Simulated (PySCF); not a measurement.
**Two runs on C₂H₆Tb**

System: C₂H₆Tb, charge +2.
Method of the first run: RKS PBE0, Tb lcecp-2-SVP with ECP53, C def2-SVP, H def2-SVP; non-relativistic Hamiltonian with a scalar-relativistic core potential; density fitting (PySCF 2.14.0).

Text and figures count atoms from 1; the logs count them from 0 in places.

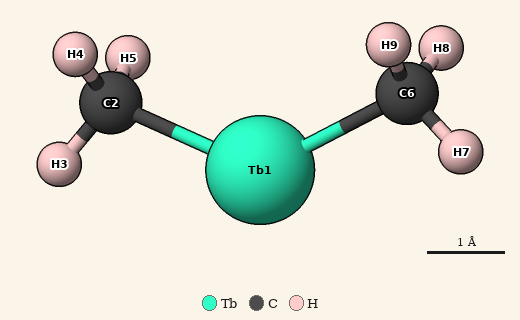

**Figure 1.** The structure (ball-and-stick view, seen at a tilt; atoms are numbered from 1 in the order of the input). Sticks mark near contacts. Bond lengths as drawn: C–H 1.09 Å and C–Tb 2.32 Å.

**Input, the first run**
```python
mol = gto.M(atom='''
Tb     0.00000     0.00000     0.00000
C      2.11580     0.00000     0.94690
H      2.86720     0.00000     0.15720
H      2.23750     0.89000     1.56430
H      2.23750    -0.89000     1.56430
C     -2.11580     0.00000     0.94690
H     -2.86720     0.00000     0.15720
H     -2.23750    -0.89000     1.56430
H     -2.23750     0.89000     1.56430''',
    basis={'Tb': 'lcecp-2-SVP', 'C': 'def2-SVP', 'H': 'def2-SVP'},
    ecp={'Tb': 'lcecp-2-SVP'},
    charge=2, spin=0)
mf = dft.RKS(mol, xc='PBE0')
mf.grids.atom_grid = (50, 194)  # f atoms: at least (60, 302), unpruned
mf = mf.density_fit()  # Tb AutoAux, C def2-universal-JKFIT, H def2-universal-JKFIT
mf.conv_tol = 1e-08; mf.max_cycle = 55
mf.kernel(dm0)
```

The script is an equivalent of the set-up of the self-consistent field. The run itself was carried out by a driver, which started from the orbitals of the step before it where there was one and computed the further properties.

Launched with:
```bash
OMP_NUM_THREADS=2 python <driver script>
```

Hardware: 2 threads of Arm Neoverse V1, 24 GiB of memory available, shared host.

**Output (the first run)**
```
init E= -121.69007435416
  HOMO = -0.742521056709025  LUMO = -0.608065313218143  gap/eV = 3.65873
cycle= 1 E= -122.04592054355  delta_E= -0.356  |g|= 0.725  |ddm|= 2.91
  HOMO = -0.613743139893669  LUMO = -0.587804789134808  gap/eV = 0.70582
cycle= 2 E= -121.47118214052  delta_E= 0.575  |g|= 1.45  |ddm|= 2.24
  HOMO = -0.628148066337637  LUMO = -0.49765700782387  gap/eV = 3.55084
cycle= 3 E= -122.174041212994  delta_E= -0.703  |g|= 0.216  |ddm|= 1.85
  HOMO = -0.669119348891991  LUMO = -0.556994602663821  gap/eV = 3.05107
cycle= 4 E= -122.194308195493  delta_E= -0.0203  |g|= 0.0559  |ddm|= 0.456
  HOMO = -0.665259151519059  LUMO = -0.545459915868086  gap/eV = 3.25990
cycle= 5 E= -122.195605386905  delta_E= -0.0013  |g|= 0.00683  |ddm|= 0.0698
  HOMO = -0.665191762383355  LUMO = -0.544284576768247  gap/eV = 3.29005
cycle= 6 E= -122.195624579146  delta_E= -1.92e-05  |g|= 0.00166  |ddm|= 0.0107
  HOMO = -0.665365105870624  LUMO = -0.544307946412003  gap/eV = 3.29413
cycle= 7 E= -122.195625725621  delta_E= -1.15e-06  |g|= 0.000418  |ddm|= 0.00348
  HOMO = -0.665427270454103  LUMO = -0.54435816446204  gap/eV = 3.29446
cycle= 8 E= -122.195625816266  delta_E= -9.06e-08  |g|= 7.19e-05  |ddm|= 0.00113
  HOMO = -0.665430663705299  LUMO = -0.544355645423727  gap/eV = 3.29462
cycle= 9 E= -122.195625820568  delta_E= -4.3e-09  |g|= 1.29e-05  |ddm|= 0.000334
  HOMO = -0.665430952488963  LUMO = -0.544355881297325  gap/eV = 3.29462
Extra cycle  E= -122.19562582069  delta_E= -1.22e-10  |g|= 1.29e-05  |ddm|= 6.89e-05
converged SCF energy = -122.19562582069
```

The input of the second run differs as follows (lines with − go, lines with + come):
```diff
-Tb     0.00000     0.00000     0.00000
-C      2.11580     0.00000     0.94690
-H      2.86720     0.00000     0.15720
-H      2.23750     0.89000     1.56430
-H      2.23750    -0.89000     1.56430
-C     -2.11580     0.00000     0.94690
-H     -2.86720     0.00000     0.15720
-H     -2.23750    -0.89000     1.56430
-H     -2.23750     0.89000     1.56430''',
+Tb    -0.00000    -0.00000    -0.23156
+C      1.57789    -0.02077     1.17447
+H      2.51939     0.21711     0.62312
+H      1.42232     0.73220     1.98093
+H      1.69754    -1.01424     1.66897
+C     -1.57789     0.02077     1.17447
+H     -2.51939    -0.21711     0.62312
+H     -1.42232    -0.73220     1.98093
+H     -1.69754     1.01424     1.66897''',
```

Predict how the results change.

With the same method and basis, the second run lies 25.1 kcal/mol lower. The HOMO goes from −18.11 to −18.86 eV. The LUMO goes from −14.81 to −14.19 eV. The number of SCF iterations is the same.

**Output (the second run)**
```
init E= -121.729834933814
  HOMO = -0.785091834537262  LUMO = -0.607410098169854  gap/eV = 4.83497
cycle= 1 E= -122.073304073465  delta_E= -0.343  |g|= 0.793  |ddm|= 2.96
  HOMO = -0.604025413410676  LUMO = -0.518622085588312  gap/eV = 2.32394
cycle= 2 E= -121.779760549321  delta_E= 0.294  |g|= 1.24  |ddm|= 2.05
  HOMO = -0.673354718111366  LUMO = -0.485366012652946  gap/eV = 5.11543
cycle= 3 E= -122.214073109385  delta_E= -0.434  |g|= 0.222  |ddm|= 1.64
  HOMO = -0.695003774970102  LUMO = -0.528095003074117  gap/eV = 4.54182
cycle= 4 E= -122.235112664151  delta_E= -0.021  |g|= 0.0333  |ddm|= 0.406
  HOMO = -0.692603376600664  LUMO = -0.521202001008927  gap/eV = 4.66407
cycle= 5 E= -122.235534517151  delta_E= -0.000422  |g|= 0.00751  |ddm|= 0.0444
  HOMO = -0.692843238437542  LUMO = -0.521169239873107  gap/eV = 4.67149
cycle= 6 E= -122.235548243851  delta_E= -1.37e-05  |g|= 0.00101  |ddm|= 0.00972
  HOMO = -0.692977585812738  LUMO = -0.521271747291911  gap/eV = 4.67235
cycle= 7 E= -122.235548576041  delta_E= -3.32e-07  |g|= 0.00026  |ddm|= 0.00143
  HOMO = -0.692993535372942  LUMO = -0.521295611216809  gap/eV = 4.67214
cycle= 8 E= -122.235548600465  delta_E= -2.44e-08  |g|= 3.01e-05  |ddm|= 0.000388
  HOMO = -0.69299093612959  LUMO = -0.52129440087824  gap/eV = 4.67210
cycle= 9 E= -122.235548601355  delta_E= -8.9e-10  |g|= 6.86e-06  |ddm|= 0.00013
  HOMO = -0.692991679240139  LUMO = -0.521293862784859  gap/eV = 4.67214
Extra cycle  E= -122.235548601379  delta_E= -2.31e-11  |g|= 7.79e-06  |ddm|= 3.8e-05
converged SCF energy = -122.235548601379
```

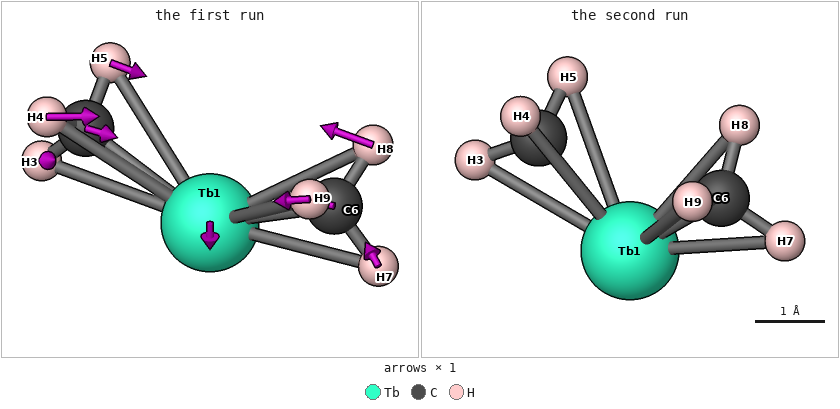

**Figure 2.** The two input geometries at one scale (ball-and-stick view, seen at a tilt). The pink arrows on the first give the shifts of the atoms after the best rigid fit, at true length. The largest moves after the best rigid fit, 0.84 Å, are those of H atoms. Largest moves by element: H 0.84 Å, C 0.54 Å, Tb 0.48 Å. Among the contacts that change: C–Tb 2.318 → 2.114 Å, H–Tb 2.872 → 2.669 Å, H–Tb 2.872 → 2.730 Å, C–H 1.090 → 1.116 Å.

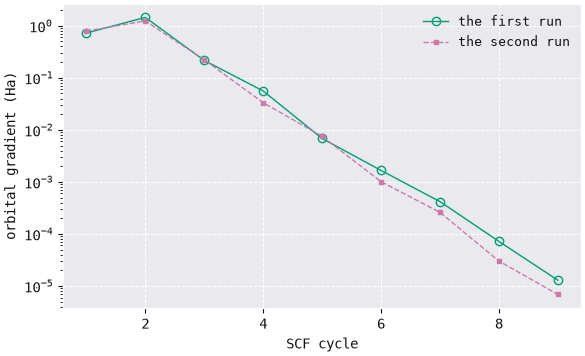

**Figure 3.** Convergence of the two runs: orbital gradient against the SCF cycle. The first run takes 9 cycles in all, and the second run takes 9.

**The two runs side by side**

| quantity | the first run | the second run |
| --- | --- | --- |
| outcome | converged | converged |
| total energy (hartree) | −122.195626 | −122.235549 |
| HOMO (eV) | −18.11 | −18.86 |
| LUMO (eV) | −14.81 | −14.19 |
| SCF iterations | 9 | 9 |
| basis functions | 88 | 88 |
| wall time (shared host) | 2.4 s | 1.3 s |
